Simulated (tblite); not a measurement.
# Run report: C$_{6}$H$_{9}$BFS (charge −1), geometry relaxation (part 4 of 4)

Continued. System: C$_{6}$H$_{9}$BFS, charge −1, SMILES C[B-](C)(F)c1cccs1. Method: GFN2-xTB geometry optimisation, gas phase (tblite 0.8.0). 

Geometry of the input (Å):
```
C  -1.8791  -1.1399  0.1655
B  -1.0512  0.1030  -0.3444
C  -1.7405  1.2573  -1.0890
C  0.4830  0.1353  -0.0842
C  1.2704  -0.7731  0.6637
C  2.6373  -0.4400  0.6704
C  2.9136  0.7216  -0.0350
S  1.5076  1.3903  -0.6967
H  -1.9649  -1.8378  -0.6870
H  -1.4719  -1.7092  1.0094
H  -2.9365  -0.8591  0.4207
H  -2.3810  1.8173  -0.3619
H  -1.1068  1.9935  -1.5700
H  -2.4651  0.8747  -1.8463
H  0.8480  -1.6294  1.1508
H  3.4098  -1.0178  1.2132
H  3.8817  1.2035  -0.1674
F  -0.9218  0.8681  0.9243
```

Trajectory as extended XYZ, continued:
```
18
Properties=species:S:1:pos:R:3:forces:R:3 step=182 energy=-731.69056
C    -1.8231   -1.2298   -0.2943   -0.0300  -0.0250   0.0080
B    -1.1888    0.2063    0.1976    0.0450   0.0230   0.0250
C    -1.7262    1.4755   -0.6927   -0.1040   0.1360  -0.0540
C     0.4312    0.1137    0.1340    0.0270  -0.1040   0.0450
C     1.3287   -0.0413    1.1482    0.0310   0.0590  -0.0110
C     2.6822   -0.1541    0.7491    0.0030   0.0280  -0.0400
C     2.8287   -0.0985   -0.5980    0.0040   0.0140  -0.0090
S     1.2957    0.0961   -1.3788   -0.0240   0.0220  -0.0060
H    -1.5005   -1.4884   -1.3026   -0.0010   0.0150  -0.0170
H    -1.5196   -2.0434    0.3661    0.0130  -0.0020  -0.0070
H    -2.9137   -1.2047   -0.2915    0.0110   0.0030  -0.0130
H    -2.8177    1.4696   -0.7978    0.1870   0.0010  -0.0070
H    -1.4567    2.4238   -0.2154   -0.0210  -0.1010  -0.1020
H    -1.2937    1.4762   -1.6982   -0.0810  -0.0030   0.1230
H     1.0197   -0.0571    2.1796   -0.0260  -0.0100   0.0020
H     3.5098   -0.2643    1.4352   -0.0080  -0.0170   0.0120
H     3.7258   -0.1454   -1.1897   -0.0400  -0.0190   0.0370
F    -1.5491    0.4242    1.5855    0.0120  -0.0200   0.0130
18
Properties=species:S:1:pos:R:3:forces:R:3 step=187 energy=-731.69543
C    -1.8261   -1.2289   -0.2996    0.0270   0.0070  -0.0170
B    -1.1865    0.2052    0.2032   -0.0110  -0.0160  -0.0190
C    -1.7294    1.4708   -0.6977    0.0200  -0.0250   0.0200
C     0.4336    0.1014    0.1438   -0.0150   0.0380  -0.0130
C     1.3330   -0.0440    1.1574   -0.0230  -0.0030  -0.0260
C     2.6862   -0.1472    0.7557   -0.0080   0.0100  -0.0080
C     2.8312   -0.0760   -0.5911   -0.0010  -0.0150   0.0380
S     1.2966    0.1140   -1.3699   -0.0010  -0.0020   0.0050
H    -1.5141   -1.4682   -1.3174    0.0030   0.0150   0.0250
H    -1.5123   -2.0529    0.3428    0.0060  -0.0010  -0.0070
H    -2.9155   -1.2071   -0.2882   -0.0220   0.0080   0.0080
H    -2.8199    1.4952   -0.7507    0.0550  -0.0050   0.0150
H    -1.4043    2.4218   -0.2727   -0.0060   0.0010  -0.0340
H    -1.3518    1.4190   -1.7199   -0.0090   0.0050   0.0200
H     1.0162   -0.0743    2.1863    0.0130  -0.0060   0.0050
H     3.5119   -0.2710    1.4424   -0.0040   0.0120  -0.0100
H     3.7299   -0.1231   -1.1786   -0.0210  -0.0030  -0.0010
F    -1.5460    0.4238    1.5905   -0.0020  -0.0200  -0.0010
18
Properties=species:S:1:pos:R:3:forces:R:3 step=192 energy=-731.69723
C    -1.8247   -1.2318   -0.3083   -0.0050  -0.0030   0.0030
B    -1.1859    0.1980    0.2024   -0.0090  -0.0040   0.0090
C    -1.7227    1.4638   -0.6959   -0.0080   0.0230  -0.0160
C     0.4318    0.1034    0.1441    0.0080  -0.0080   0.0120
C     1.3276   -0.0395    1.1610   -0.0060  -0.0010  -0.0030
C     2.6827   -0.1360    0.7640    0.0030  -0.0060  -0.0280
C     2.8305   -0.0668   -0.5826   -0.0120  -0.0050   0.0130
S     1.2983    0.1184   -1.3673   -0.0080  -0.0020   0.0320
H    -1.5186   -1.4561   -1.3303   -0.0090  -0.0050  -0.0010
H    -1.5021   -2.0627    0.3217   -0.0080   0.0130  -0.0150
H    -2.9154   -1.2114   -0.2861    0.0300  -0.0060  -0.0030
H    -2.8114    1.5275   -0.6902   -0.0020   0.0030   0.0050
H    -1.3419    2.4144   -0.3189   -0.0010  -0.0070  -0.0080
H    -1.4059    1.3737   -1.7357    0.0070  -0.0050   0.0120
H     1.0080   -0.0750    2.1898    0.0160   0.0050  -0.0260
H     3.5074   -0.2572    1.4523   -0.0070   0.0130  -0.0090
H     3.7266   -0.1123   -1.1734    0.0070  -0.0010   0.0180
F    -1.5512    0.4080    1.5898    0.0050  -0.0040   0.0030
18
Properties=species:S:1:pos:R:3:forces:R:3 step=197 energy=-731.69779
C    -1.8229   -1.2329   -0.3207   -0.0070  -0.0150  -0.0010
B    -1.1891    0.1932    0.2053    0.0030   0.0030  -0.0030
C    -1.7220    1.4640   -0.6907    0.0050  -0.0060   0.0090
C     0.4290    0.0997    0.1518    0.0050  -0.0010  -0.0030
C     1.3288   -0.0306    1.1667   -0.0060   0.0050  -0.0040
C     2.6823   -0.1279    0.7653    0.0020   0.0070  -0.0050
C     2.8259   -0.0729   -0.5820    0.0030  -0.0020   0.0140
S     1.2904    0.1025   -1.3624    0.0030  -0.0120   0.0130
H    -1.5136   -1.4503   -1.3439   -0.0080   0.0070   0.0200
H    -1.5019   -2.0678    0.3044   -0.0020   0.0040  -0.0120
H    -2.9133   -1.2152   -0.3018    0.0110  -0.0020  -0.0050
H    -2.8081    1.5527   -0.6576   -0.0090  -0.0050   0.0020
H    -1.3103    2.4091   -0.3351    0.0060   0.0160   0.0070
H    -1.4328    1.3547   -1.7361    0.0060  -0.0030  -0.0050
H     1.0170   -0.0551    2.1977   -0.0050   0.0020  -0.0150
H     3.5089   -0.2336    1.4535    0.0040  -0.0030  -0.0080
H     3.7231   -0.1234   -1.1709   -0.0070   0.0030   0.0000
F    -1.5587    0.3922    1.5928   -0.0040   0.0010  -0.0040
18
Properties=species:S:1:pos:R:3:forces:R:3 step=202 energy=-731.69826
C    -1.8244   -1.2354   -0.3331    0.0180   0.0120  -0.0040
B    -1.1906    0.1860    0.2069   -0.0010  -0.0050   0.0030
C    -1.7201    1.4687   -0.6742    0.0020   0.0010   0.0030
C     0.4277    0.0936    0.1512    0.0020  -0.0120   0.0110
C     1.3313   -0.0073    1.1661    0.0010   0.0070  -0.0140
C     2.6838   -0.1143    0.7631    0.0020   0.0120  -0.0070
C     2.8228   -0.0957   -0.5856   -0.0070   0.0010   0.0020
S     1.2840    0.0539   -1.3653    0.0040  -0.0030   0.0110
H    -1.4940   -1.4553   -1.3483    0.0110  -0.0030  -0.0050
H    -1.5201   -2.0694    0.3011   -0.0140  -0.0050  -0.0170
H    -2.9141   -1.2120   -0.3420   -0.0120  -0.0020   0.0190
H    -2.8071    1.5507   -0.6492   -0.0040   0.0050   0.0010
H    -1.3156    2.4119   -0.3031   -0.0040  -0.0120   0.0060
H    -1.4213    1.3743   -1.7182    0.0020  -0.0010  -0.0090
H     1.0228   -0.0013    2.1978   -0.0070  -0.0040   0.0000
H     3.5134   -0.2006    1.4505    0.0010   0.0000  -0.0040
H     3.7174   -0.1571   -1.1774   -0.0050  -0.0040   0.0070
F    -1.5630    0.3676    1.5961    0.0100   0.0130  -0.0040
18
Properties=species:S:1:pos:R:3:forces:R:3 step=207 energy=-731.69883
C    -1.8260   -1.2349   -0.3562   -0.0180  -0.0150   0.0080
B    -1.1916    0.1729    0.2125   -0.0020   0.0030   0.0010
C    -1.7159    1.4678   -0.6532    0.0050   0.0070  -0.0080
C     0.4256    0.0812    0.1577    0.0030   0.0040  -0.0010
C     1.3358    0.0272    1.1700    0.0000  -0.0020  -0.0030
C     2.6862   -0.0890    0.7627    0.0090  -0.0070  -0.0090
C     2.8153   -0.1217   -0.5868    0.0030  -0.0080   0.0120
S     1.2717   -0.0120   -1.3621    0.0040   0.0020   0.0150
H    -1.4885   -1.4374   -1.3730   -0.0070   0.0080  -0.0010
H    -1.5314   -2.0840    0.2617    0.0020  -0.0130   0.0030
H    -2.9160   -1.2069   -0.3694    0.0010  -0.0030  -0.0020
H    -2.8024    1.5562   -0.6300   -0.0040  -0.0060   0.0050
H    -1.3074    2.4035   -0.2695    0.0050   0.0110   0.0050
H    -1.4152    1.3832   -1.6976    0.0010   0.0080  -0.0080
H     1.0322    0.0714    2.2024   -0.0010  -0.0050  -0.0020
H     3.5215   -0.1519    1.4466   -0.0160   0.0180  -0.0140
H     3.7048   -0.2052   -1.1825    0.0180   0.0000   0.0000
F    -1.5660    0.3383    1.6028    0.0000   0.0000  -0.0020
18
Properties=species:S:1:pos:R:3:forces:R:3 step=212 energy=-731.69932
C    -1.8315   -1.2361   -0.3662    0.0070   0.0160  -0.0010
B    -1.1911    0.1653    0.2145   -0.0060   0.0090  -0.0030
C    -1.7104    1.4705   -0.6419   -0.0100  -0.0100   0.0020
C     0.4253    0.0721    0.1580    0.0030  -0.0080   0.0080
C     1.3380    0.0436    1.1689   -0.0090  -0.0020  -0.0040
C     2.6876   -0.0768    0.7608   -0.0050   0.0020   0.0040
C     2.8140   -0.1434   -0.5874    0.0030   0.0110  -0.0010
S     1.2676   -0.0539   -1.3606    0.0200  -0.0070  -0.0030
H    -1.5070   -1.4154   -1.3916   -0.0100  -0.0070   0.0010
H    -1.5268   -2.0974    0.2301   -0.0010   0.0050   0.0000
H    -2.9212   -1.2090   -0.3647   -0.0110  -0.0070   0.0010
H    -2.7982    1.5463   -0.6324   -0.0030   0.0080   0.0000
H    -1.3175    2.4050   -0.2380    0.0030  -0.0140  -0.0030
H    -1.3950    1.4041   -1.6837    0.0020   0.0080   0.0060
H     1.0368    0.1078    2.2009   -0.0020   0.0020   0.0010
H     3.5227   -0.1129    1.4453    0.0140  -0.0020  -0.0030
H     3.7039   -0.2353   -1.1818    0.0050  -0.0020  -0.0020
F    -1.5645    0.3238    1.6058   -0.0020  -0.0030  -0.0050
18
Properties=species:S:1:pos:R:3:forces:R:3 step=217 energy=-731.69972
C    -1.8412   -1.2364   -0.3750   -0.0090  -0.0200  -0.0040
B    -1.1910    0.1564    0.2123   -0.0010  -0.0100  -0.0010
C    -1.7059    1.4691   -0.6345    0.0080   0.0260  -0.0080
C     0.4258    0.0595    0.1557    0.0120   0.0000   0.0020
C     1.3380    0.0547    1.1679    0.0050   0.0020  -0.0050
C     2.6889   -0.0624    0.7627    0.0140  -0.0010  -0.0200
C     2.8168   -0.1501   -0.5845    0.0030   0.0010   0.0170
S     1.2710   -0.0870   -1.3607   -0.0030  -0.0010   0.0170
H    -1.5409   -1.4020   -1.4099   -0.0040   0.0020  -0.0040
H    -1.5209   -2.1062    0.2009   -0.0090   0.0100   0.0020
H    -2.9315   -1.2125   -0.3481    0.0150  -0.0040   0.0030
H    -2.7937    1.5512   -0.6265    0.0190  -0.0010  -0.0020
H    -1.3081    2.3976   -0.2216   -0.0070  -0.0040   0.0100
H    -1.3863    1.4148   -1.6763   -0.0160  -0.0140   0.0200
H     1.0373    0.1352    2.1993   -0.0070   0.0000  -0.0150
H     3.5271   -0.0806    1.4454   -0.0160   0.0000  -0.0040
H     3.7073   -0.2477   -1.1769    0.0080   0.0020   0.0000
F    -1.5599    0.3049    1.6060   -0.0100   0.0120  -0.0070
18
Properties=species:S:1:pos:R:3:forces:R:3 step=222 energy=-731.70002
C    -1.8496   -1.2400   -0.3849   -0.0030  -0.0010   0.0010
B    -1.1915    0.1454    0.2108    0.0020   0.0080  -0.0030
C    -1.6983    1.4697   -0.6244   -0.0020  -0.0030   0.0010
C     0.4263    0.0478    0.1540    0.0020  -0.0030   0.0010
C     1.3394    0.0674    1.1651   -0.0070   0.0010  -0.0020
C     2.6912   -0.0470    0.7618   -0.0030   0.0000  -0.0030
C     2.8195   -0.1565   -0.5835   -0.0020  -0.0010   0.0020
S     1.2723   -0.1190   -1.3595    0.0010   0.0000   0.0040
H    -1.5582   -1.3981   -1.4237   -0.0020  -0.0030   0.0060
H    -1.5293   -2.1147    0.1832    0.0020   0.0010  -0.0050
H    -2.9391   -1.2125   -0.3480    0.0020   0.0010  -0.0050
H    -2.7849    1.5612   -0.6104    0.0020  -0.0030   0.0010
H    -1.2913    2.3916   -0.2061    0.0030  -0.0060  -0.0010
H    -1.3859    1.4167   -1.6677    0.0000   0.0050   0.0020
H     1.0365    0.1641    2.1941    0.0000   0.0000   0.0000
H     3.5280   -0.0479    1.4458   -0.0020   0.0010  -0.0030
H     3.7108   -0.2570   -1.1745    0.0030   0.0010   0.0000
F    -1.5632    0.2875    1.6043    0.0040   0.0040   0.0030
```

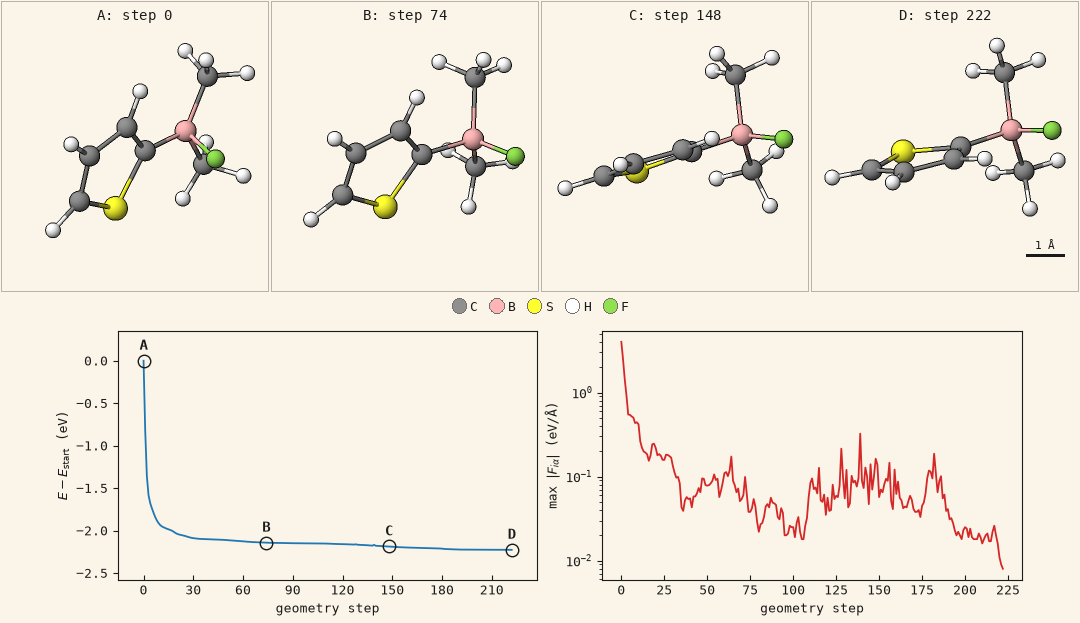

Figure 1. Frames of the relaxation (ball-and-stick view, seen at a tilt) above the curves, on which the letters mark them (steps are counted from 0).

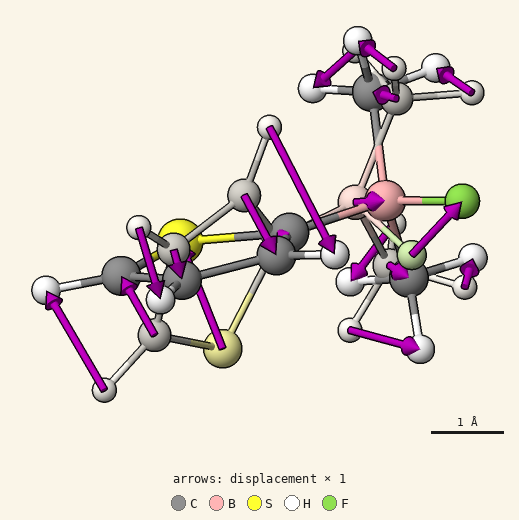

Figure 2. Start (faint) and end (solid) with the displacements as pink arrows, at true length (ball-and-stick view, seen at a tilt). The two geometries are laid on each other by the best rigid fit. Over 222 geometry steps the energy falls by 2.226 eV. The largest force component goes from 4 to 0.008 eV/Å. The largest move after the best rigid fit is that of H15, 2.12 Å. Largest moves by element: H 2.12 Å, S 1.68 Å, F 1.09 Å, C 1.03 Å, B 0.58 Å. Among the contacts that change: B2–C3 1.537 → 1.646 Å, C1–B2 1.578 → 1.645 Å, B2–C4 1.556 → 1.622 Å, C4–C5 1.416 → 1.363 Å. Among the angles that change: C4–B2–F18 76.2° → 107.2°, C3–B2–F18 93.8° → 109.3°, C3–B2–C4 120.5° → 109.7°. (Atoms are counted from 1 in the order of the input.)

Cost: the GFN2-xTB geometry optimisation behind this (18 atoms in its input) took 2.7 s (wall time) on one thread of Arm Neoverse V2. The host was shared, so the time is rough.
